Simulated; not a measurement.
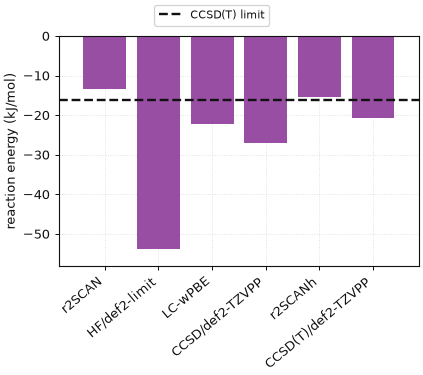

Electronic reaction energy of CH₆Cl₂Si₂ (C[SiH2][SiH](Cl)Cl) + H₂ ([H][H]) → CH₆Si (C[SiH3]) + SiH₂Cl₂ (Cl[SiH2]Cl) (SMILES in brackets) at several levels (functionals in def2-TZVPP unless a basis is named), isolated molecules at PBE0-D4 triple-zeta geometries, minima by their frequencies, no zero-point or thermal terms. The line is frozen-core CCSD(T) at the basis limit (MP2 extrapolated from triple and quadruple zeta, plus CCSD(T) less MP2 in a smaller set). The distance of CCSD/def2-TZVPP and CCSD(T)/def2-TZVPP to the limit includes basis error. The limit lies 4.5 kJ/mol from CCSD(T)/def2-TZVPP, so the line itself is uncertain by a part of that.

**Which level comes closest to the line (CCSD(T) limit), and which misses most?**

Closest r2SCANh (−15.4 kJ/mol), against −16.1 kJ/mol; farthest HF/def2-limit (−53.9 kJ/mol).

**Give the values.**

```tsv
level	kJ/mol	less CCSD(T) limit
r2SCAN	−13.4	2.8
HF/def2-limit	−53.9	−37.7
LC-wPBE	−22.2	−6.1
CCSD/def2-TZVPP	−26.9	−10.8
r2SCANh	−15.4	0.7
CCSD(T)/def2-TZVPP	−20.6	−4.5
CCSD(T) limit	−16.1	0.0
```

Known limits of this run: one conformer of each flexible molecule.
